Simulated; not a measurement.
# Geometry relaxation, with input and output: GaN₂ (part 1 of 3)

System: GaN₂ (slab, 3 atoms in the cell).
Method: DFT PBE+D3(BJ), scalar-relativistic, plane waves, PAW, PAW set soft_1, spin-polarised.

The input holds or restrains some coordinates. Forces given for the steps count only the free coordinates. Figures and captions count atoms from 1; the log counts them from 0 in places.

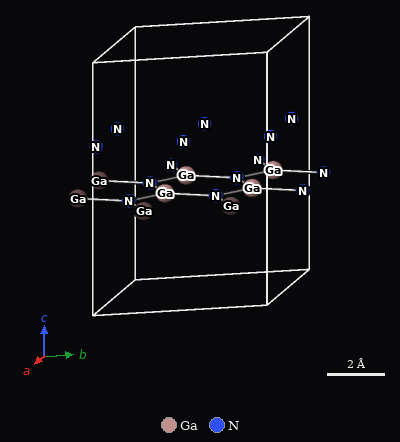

Fig. 1: The starting structure (ball-and-stick view of the 2 × 2 repeat of the cell, with the vacuum cut short, seen slightly off an axis; neighbours outside the cell are drawn fainter). An atom can appear more than once, as a periodic image.

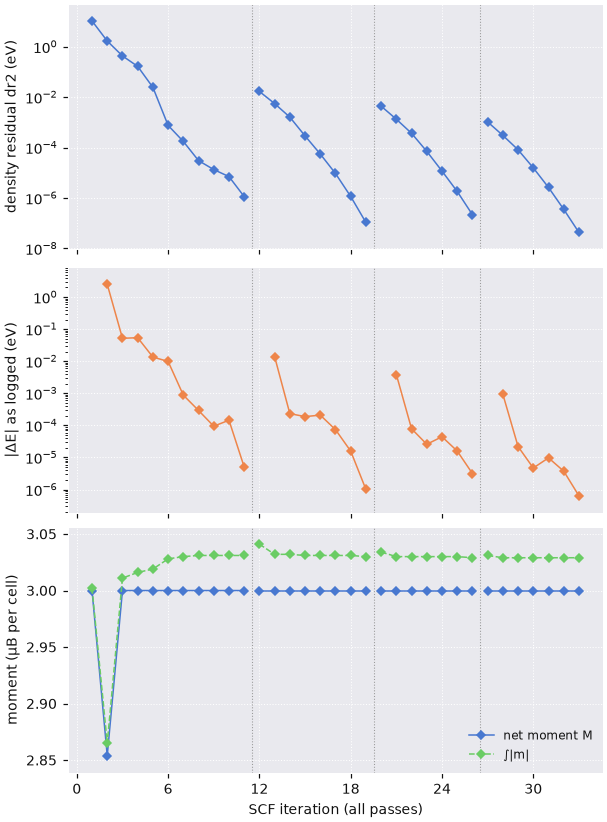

Fig. 2: Convergence of the self-consistent field: density residual dr2, size of the energy change and magnetic moment against the SCF iteration. The dotted lines part the SCF passes of the relaxation: geometry steps, rejected trials and re-solves on a re-selected basis. The passes take 11, 8, 7 and 7 iterations. The net moment starts and ends at 3.0 μB per cell.

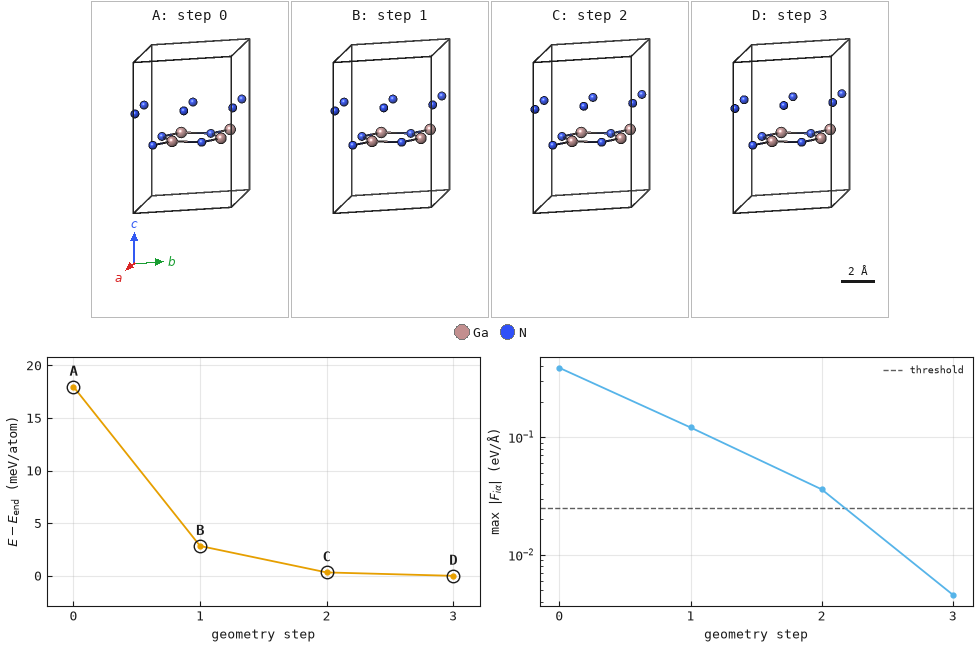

Fig. 3: Frames of the restrained relaxation (ball-and-stick view of the 2 × 2 repeat of the cell, with the vacuum cut short, seen slightly off an axis) above the curves, on which the letters mark them (the first geometry is step 0 here and step 1 in the log).

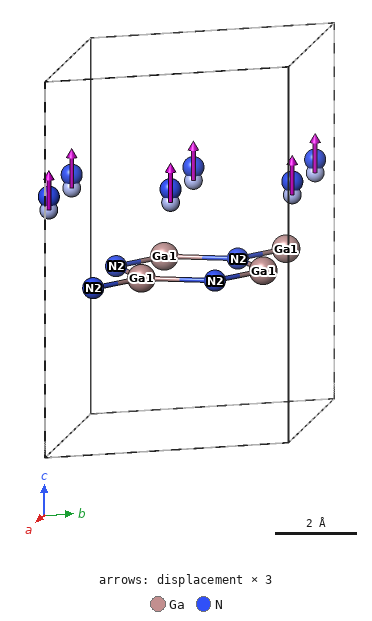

Fig. 4: Start (faint) and end (solid) with the displacements as pink arrows, magnified 3 times (ball-and-stick view of the 2 × 2 repeat of the cell, with the vacuum cut short, seen slightly off an axis). The atom that moves furthest is N3 (0.34 Å). Ga stays in place. The cell stays as it was. After 3 geometry steps the energy has fallen by 18.0 meV per atom. The largest force component goes from 0.39 to 0.0046 eV/Å. (Atoms are counted from 1 in the order of the input.)

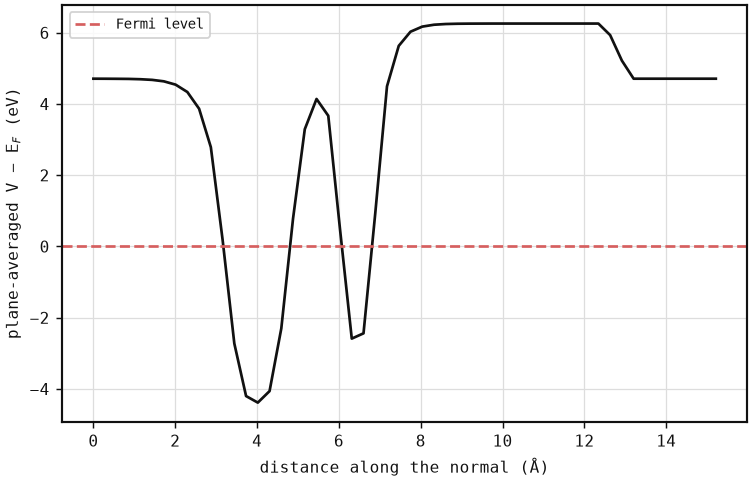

Fig. 5: Plane average of the electrostatic potential energy of an electron across the cell, from the Fermi level. The vacuum level lies 6.25 eV above the Fermi level on the upper side and 4.71 eV on the lower.

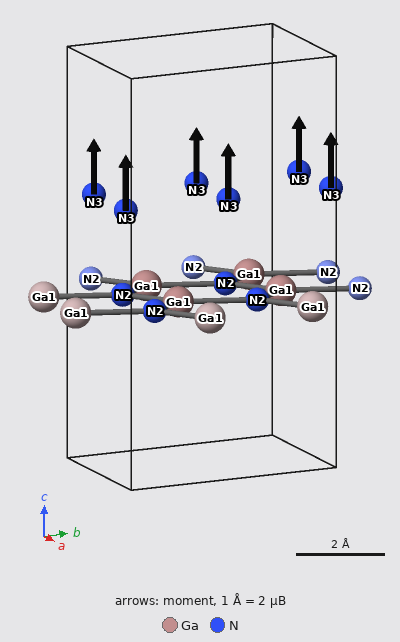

Fig. 6: Magnetic moments of the sites as black arrows (ball-and-stick view of the 2 × 2 repeat of the cell, with the vacuum cut short, seen slightly off an axis; neighbours outside the cell are drawn fainter; atoms are numbered from 1 in the order of the input); small moments hardly show. The run is collinear, so the axis drawn is arbitrary. Site moments: N3 (2.58 μB); N2 (0.14 μB). They are counted near the atoms and needn't add up to the moment of the cell.

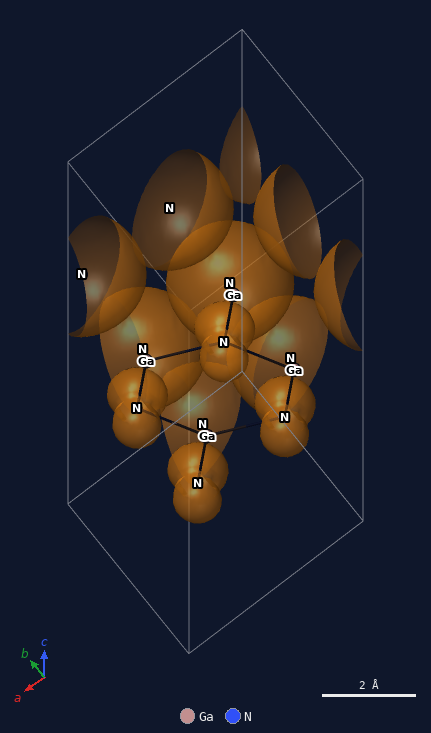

Fig. 7: Isosurface of the spin density at +0.03 e/Å³ (orange), seen at an oblique angle. Sticks mark near contacts. The spin density sits on N: +2.6 μB in one cell of 3 atoms: a single local moment. The cell of the calculation (3 atoms) carries 3.0 μB net. In a PAW calculation such maps are meaningful between the atoms, not at the nuclei.

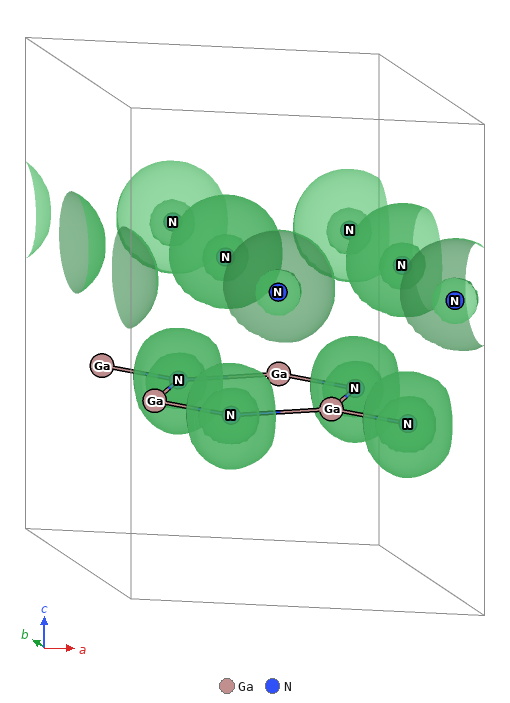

Fig. 8: Isosurface of the ELF at 0.75 (green), seen slightly off an axis. Core shells and regions of very low density are left out. Sticks mark near contacts. Along the contacts the grid gives the following. Ga–N (1.85 Å): the ELF is about 0.50 at the midpoint.

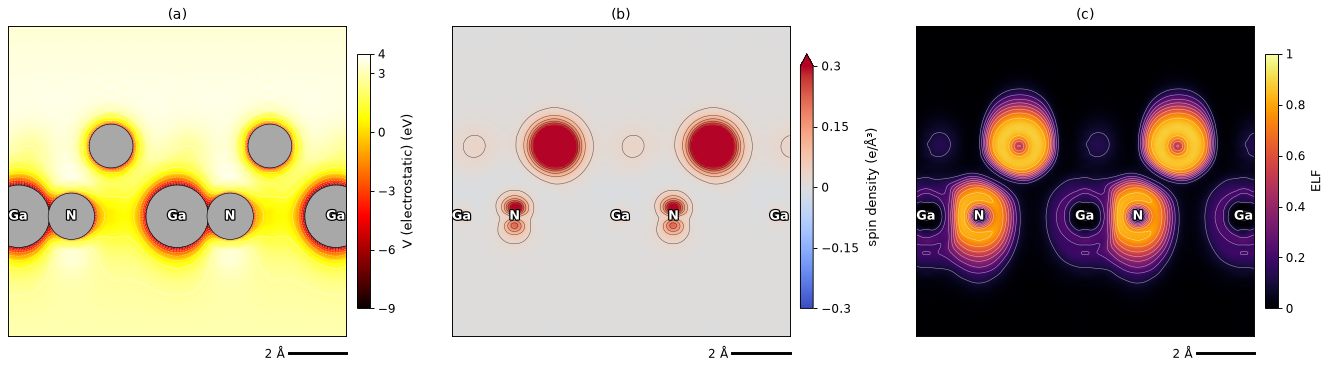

Fig. 9: (a) electrostatic potential energy of an electron; (b) spin density; (c) electron localisation function on the (110) plane of the calculation cell, a cut from vacuum to vacuum. Grey discs, where drawn, cover atomic cores. The section cuts through Ga and N sites. Ga–N (1.85 Å): the ELF is about 0.50 at the midpoint. The spin density sits on N: +2.6 μB in one cell of 3 atoms: a single local moment. The cell of the calculation (3 atoms) carries 3.0 μB net.

The input that produced these results follows, with the program's output.

### Input file
```yaml
crystal:
  lattice:
    - [3.2065728708, 0.0, 0.0]
    - [-1.6032864354, 2.7769735652, 0.0]
    - [0.0, 0.0, 15.5]
  atoms:
    - { symbol: Ga, position: [0.3333333333, 0.6666666667, 0.2580645161] }
    - { symbol: "N", position: [0.6666666667, 0.3333333333, 0.2580645161] }
    - { symbol: "N", position: [0.8333333333, 1.0, 0.3948387097], spin: 3.0 }
basis:
  ecutwfc: 420
kpoints:
  mp_grid: { grid: [9, 9, 1] }
hamiltonian:
  xc: pbe
  pseudopotentials: { kind: paw, paw: { folder: soft_1 } }
  dispersion: d3bj
scf:
  occupations: { method: gaussian, width: 0.05 }
output:
  forces: true
  eigenvalues: true
  populations: true
  write_density: true
  write_potential: true
  elf: true
  volumetric_format: npy
magnetization:
  spin_polarized: true
relax:
  adjacent_minimum: "off"
  f_tol: 0.025
  max_steps: 16
  constraints: [{ sites: [0, 1] }, { sites: [2], fix: xy }]
efield:
  axis: 3
  dipole_correction: true
  ramp_width: 0.04
```

Run as:
```bash
dft run input.yaml --threads 1 --pin off --max-ram 3072MiB --backend cpu --events-out ev --progress --plain --runs-dir out
```

### Output
```
Engine: dft, x86_64-unknown-linux-gnu
Pseudopotentials: kind: paw
Pseudopotential: Ga, paw, valence charge 13, recommended cutoff 420 eV (normal), [file]
Pseudopotential: N, paw, valence charge 5, recommended cutoff 420 eV (normal), [file]
Functional definition: PBE
  parameter kappa = 0.804
  parameter beta = 0.06672455060314922
  exchange = pbe_x(kappa = kappa, mu = beta*pi^2/3)
  correlation = pbe_c(beta = beta)
Crystal: 3 atoms, lattice volume = 138.021 Å³
Basis set: ecut = 420 eV, 2763 PW (Γ), exchange–correlation on 48×48×216 points (8 copies of the dense FFT grid, shifted against one another)
Bands: 17, of which v1, the nominal top of the filled ones, is band 12 counted from 1 (11 counted from 0)
Symmetry: 1 space group operations
k-points: 41 of 81 (time reversal used)
Non-local potential: Ga, projectors of the file, l = 0: 2, l = 1: 2, l = 2: 3, l = 3: 1
Non-local potential: N, projectors of the file, l = 0: 2, l = 1: 2, l = 2: 1
PAW form: soft (Blöchl's): semilocal exchange-correlation on the pseudo side does not see the compensation charge
PAW one-centre angular grid: Ga, 590 points (default); XC on 64 Gauss nodes
PAW one-centre angular grid: N, 110 points (default); XC on 64 Gauss nodes
Initial density: superposition of atomic densities (neutral atoms: chi_scale 0, normalization atom)
Starting moments: Σ|m| = 3 μB on 1 of 3 sites
Initial wavefunctions: pseudopotential atomic-orbital guess
Functional: x = pbe(κ = 0.804, μ = 0.2195149727645171), c = pbe(β = 0.06672455060314922)
SCF iter   1: F=—  HF=-4548.819126 eV  |F-HF|=—  |Δ(HF+E_count)|=         —  Δρ=4.09e-2 (↑4.09e-2 ↓3.60e-2)  dr2=1.05e1  dr2_m=2.56e-2  M=3.000 μB ∫|m|=3.002 μB  β_m=0.30  ethr=3.10e-3  p=-0.000 e·Å  D=-3.97e-6 V/Å  ΔV_dip=0.00 eV  dr2_dipole=8.95e-3  V_vac-E_F(+/−)=7.74/7.74 eV  ⟨swp⟩=6.8  Hψ=8163  notcnv=0
efield: sawtooth ramp at fractional position 0.8065 (placed from the atoms, in the widest stretch of the axis that holds none; the zero of the levels goes with the place), width 0.0400; the density the first Hamiltonian is built on has a dipole p = -0.000 e·Å; the dipole correction subtracts the counter field D = -3.97e-6 V/Å, which shifts the + side's vacuum level by +0.00 eV against the − side's; the planar-averaged density in the ramp window peaks in size at 4.2e-6 e/Å³
preconditioner: auto → none  [insulator: Δε(μ)=1.642 eV  Ē_g=15.226 eV  σ=0.050 eV  W_gap=1.00  n_scr=8 (ndim 8)  ℏωp=15.2 eV  f_vac=0.631  D(μ)=0.00/eV (n_scr^D=0)  ε∞_Penn≈2.0]
SCF iter   2: F=—  HF=-4546.318054 eV  |F-HF|=—  |Δ(HF+E_count)|=    2.50e0  Δρ=2.24e-2 (↑1.15e-2 ↓2.24e-2)  dr2=1.68e0  dr2_m=1.09e-1  M=2.854 μB ∫|m|=2.865 μB  β_m=0.30  ethr=3.10e-3  p=0.035 e·Å  D=4.59e-2 V/Å  ΔV_dip=-0.71 eV  dr2_dipole=3.41e-1  V_vac-E_F(+/−)=5.55/6.26 eV  ⟨swp⟩=3.0  Hψ=3703  notcnv=0  defer=106  κ⁻¹=1.0e0(r=1)
preconditioner: auto → LDOS  [metal: Δε(μ)=0.034 eV  Ē_g=14.631 eV  σ=0.050 eV  W_gap=0.36  n_scr=8 (ndim 8)  ℏωp=15.2 eV  f_vac=0.642  D(μ)=2.04/eV (n_scr^D=8)]
spin=Collinear: LDOS preconditioning applied to the charge; magnetization (m = ρ↑ − ρ↓) channel mixes plain (no charge-response kernel on spin).
SCF iter   3: F=—  HF=-4546.266195 eV  |F-HF|=—  |Δ(HF+E_count)|=   5.19e-2  Δρ=1.05e-2 (↑1.05e-2 ↓9.66e-3)  dr2=4.31e-1  dr2_m=3.77e-2  M=3.000 μB ∫|m|=3.011 μB  β_m=0.30  ethr=3.10e-3  p=-0.001 e·Å  D=-1.85e-3 V/Å  ΔV_dip=0.03 eV  dr2_dipole=5.82e-2  V_vac-E_F(+/−)=6.27/6.24 eV  ⟨swp⟩=2.1  Hψ=2421  notcnv=0  defer=100  κ⁻¹=1.2e-2(r=2)
SCF iter   4: F=—  HF=-4546.212018 eV  |F-HF|=—  |Δ(HF+E_count)|=   5.42e-2  Δρ=7.61e-3 (↑4.05e-3 ↓7.61e-3)  dr2=1.66e-1  dr2_m=2.70e-2  M=3.000 μB ∫|m|=3.016 μB  β_m=0.30  ethr=1.88e-3  p=-0.045 e·Å  D=-5.87e-2 V/Å  ΔV_dip=0.91 eV  dr2_dipole=3.31e-2  V_vac-E_F(+/−)=6.04/5.13 eV  ⟨swp⟩=2.8  Hψ=2605  notcnv=0  defer=113  κ⁻¹=1.6e-3(r=3)
SCF iter   5: F=—  HF=-4546.198530 eV  |F-HF|=—  |Δ(HF+E_count)|=   1.35e-2  Δρ=3.49e-3 (↑3.49e-3 ↓3.23e-3)  dr2=2.44e-2  dr2_m=9.97e-3  M=3.000 μB ∫|m|=3.019 μB  β_m=1.00  ethr=7.23e-4  p=-0.071 e·Å  D=-9.28e-2 V/Å  ΔV_dip=1.44 eV  dr2_dipole=4.58e-3  V_vac-E_F(+/−)=6.25/4.81 eV  ⟨swp⟩=2.5  Hψ=1824  notcnv=0  defer=113  κ⁻¹=5.3e-5(r=4)
SCF iter   6: F=—  HF=-4546.208405 eV  |F-HF|=—  |Δ(HF+E_count)|=   9.87e-3  Δρ=8.55e-4 (↑8.55e-4 ↓5.52e-4)  dr2=7.57e-4  dr2_m=3.24e-4  M=3.000 μB ∫|m|=3.028 μB  β_m=1.00  ethr=1.06e-4  p=-0.091 e·Å  D=-1.19e-1 V/Å  ΔV_dip=1.84 eV  dr2_dipole=2.93e-5  V_vac-E_F(+/−)=6.41/4.57 eV  ⟨swp⟩=3.0  Hψ=2740  notcnv=0  defer=113  κ⁻¹=8.6e-6(r=5)
SCF iter   7: F=—  HF=-4546.209283 eV  |F-HF|=—  |Δ(HF+E_count)|=   8.78e-4  Δρ=2.68e-4 (↑2.68e-4 ↓2.28e-4)  dr2=1.75e-4  dr2_m=1.98e-5  M=3.000 μB ∫|m|=3.030 μB  β_m=1.00  ethr=3.29e-6  p=-0.091 e·Å  D=-1.20e-1 V/Å  ΔV_dip=1.85 eV  dr2_dipole=1.27e-5  V_vac-E_F(+/−)=6.41/4.56 eV  ⟨swp⟩=2.7  Hψ=2740  notcnv=0  defer=113  κ⁻¹=4.2e-6(r=6)
SCF iter   8: F=—  HF=-4546.209575 eV  |F-HF|=—  |Δ(HF+E_count)|=   2.92e-4  Δρ=1.40e-4 (↑1.40e-4 ↓1.01e-4)  dr2=3.04e-5  dr2_m=4.08e-6  M=3.000 μB ∫|m|=3.031 μB  β_m=1.20  ethr=7.62e-7  p=-0.092 e·Å  D=-1.21e-1 V/Å  ΔV_dip=1.87 eV  dr2_dipole=2.33e-7  V_vac-E_F(+/−)=6.42/4.55 eV  ⟨swp⟩=2.8  Hψ=2180  notcnv=0  defer=113
Mixer restart at iter 8: flushing history
spin-set hold released at iteration 8 (site moments contracting): the magnetisation degrees of freedom join the quasi-Newton model from the next iteration; the mixer history was flushed
SCF iter   9: F=—  HF=-4546.209669 eV  |F-HF|=—  |Δ(HF+E_count)|=   9.44e-5  Δρ=7.46e-5 (↑7.46e-5 ↓7.36e-5)  dr2=1.34e-5  dr2_m=2.75e-7  M=3.000 μB ∫|m|=3.031 μB  β_m=0.64  ethr=6.79e-8  p=-0.092 e·Å  D=-1.21e-1 V/Å  ΔV_dip=1.87 eV  dr2_dipole=1.30e-8  V_vac-E_F(+/−)=6.42/4.55 eV  ⟨swp⟩=16.0  Hψ=13657  notcnv=0
density mixer auto → msr1: a metal under ldos (density of states about μ 0.34 of a free-electron gas's, 8 screened modes)
SCF iter  10: F=—  HF=-4546.209814 eV  |F-HF|=—  |Δ(HF+E_count)|=   1.45e-4  Δρ=8.06e-5 (↑5.50e-5 ↓8.06e-5)  dr2=7.06e-6  dr2_m=5.55e-6  M=3.000 μB ∫|m|=3.031 μB  β_m=0.78  ethr=5.81e-8  p=-0.092 e·Å  D=-1.20e-1 V/Å  ΔV_dip=1.87 eV  dr2_dipole=1.61e-6  V_vac-E_F(+/−)=6.42/4.55 eV  ⟨swp⟩=15.3  Hψ=13798  notcnv=0
SCF iter  11: F=-4546.209819 eV  HF=-4546.209819 eV  |F-HF|=3.55e-7  |Δ(HF+E_count)|=   5.06e-6  Δρ=2.28e-5 (↑2.10e-5 ↓2.28e-5)  dr2=1.14e-6  dr2_m=4.79e-7  M=3.000 μB ∫|m|=3.031 μB  ethr=3.07e-8  p=-0.092 e·Å  D=-1.21e-1 V/Å  ΔV_dip=1.88 eV  dr2_dipole=2.01e-7  V_vac-E_F(+/−)=6.42/4.55 eV  ⟨swp⟩=12.9  Hψ=11416  notcnv=0
SCF 1 converged in 11 iterations: F = -4546.209819 eV  dr2 = 1.14e-6
  greatest PAW one-centre occupation: 0.996 electrons in one spin orbital (limit 2), on the Ga atom at site 0 (counted from 0), in its partial waves of l = 2
relax step   1: F+E_penalty+E_count = -4546.20981950 eV  Δ(F+E_penalty+E_count) = +0.000e0 eV  max|allowed force component| = 3.882e-1 eV/Å  Δτ_max = 0.0000 Å  (11 SCF iters, dr2 threshold 1.56e-5 eV, accepted)
Initial density: handed on by an earlier stage of this run
Starting moments: Σ|m| = 3 μB on 1 of 3 sites; this step starts from the density that it was given
Initial wavefunctions: those handed on with the density
iter 1 solved again at ethr=7.56e-5 eV; its pass at ethr=3.10e-3 eV (dr2=1.74e-2 eV) is discarded
```

Cost: the PBE+D3(BJ) relaxation behind this (3 atoms in its input) needed 55 s (wall time) on one thread of Intel Xeon 6975P-C (Granite Rapids), with a peak memory of 0.51 GiB. The host was shared, and the program was a development build.
